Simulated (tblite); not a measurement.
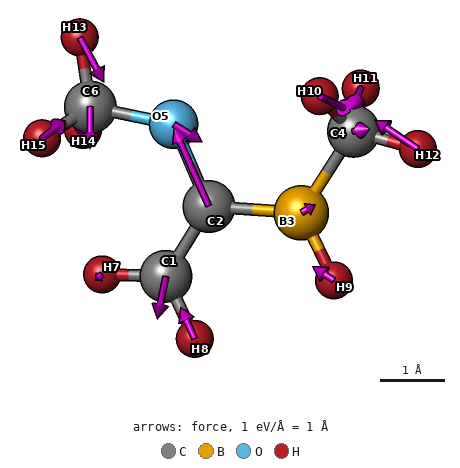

Starting geometry of C₄H₉BO with the computed forces as purple arrows. The picture is a ball-and-stick view, seen at a tilt.

Level of theory: GFN2-xTB geometry optimisation, gas phase (tblite 0.8.0). 

Question: Is this structure relaxed? If not, where do the atoms go?

Answer: It isn't relaxed: the largest force vector, on C2, is 1.36 eV/Å. The final displacements follow the starting forces only in part (cosine between the two patterns 0.42). The energy falls by 0.200 eV in 43 geometry steps. The atom that moves furthest after the best rigid fit is H13 (0.13 Å). By element the largest moves are H 0.13 Å, C 0.11 Å, O 0.08 Å, B 0.01 Å. Some distances before and after: C2–O5 1.414 → 1.370 Å, C4–H10 1.118 → 1.090 Å, C6–H15 1.120 → 1.096 Å, C4–H11 1.113 → 1.090 Å. Among the angles between lasting bonds that change: C2–O5–C6 124.2° → 118.6°, H10–C4–H11 109.0° → 104.9°, B3–C4–H12 110.8° → 114.7°.

Timing: the GFN2-xTB geometry optimisation behind this (15 atoms in its input) took 0.32 s of wall time on one thread of Arm Neoverse N1, with a peak memory of 0.18 GiB. The host was shared with other jobs.
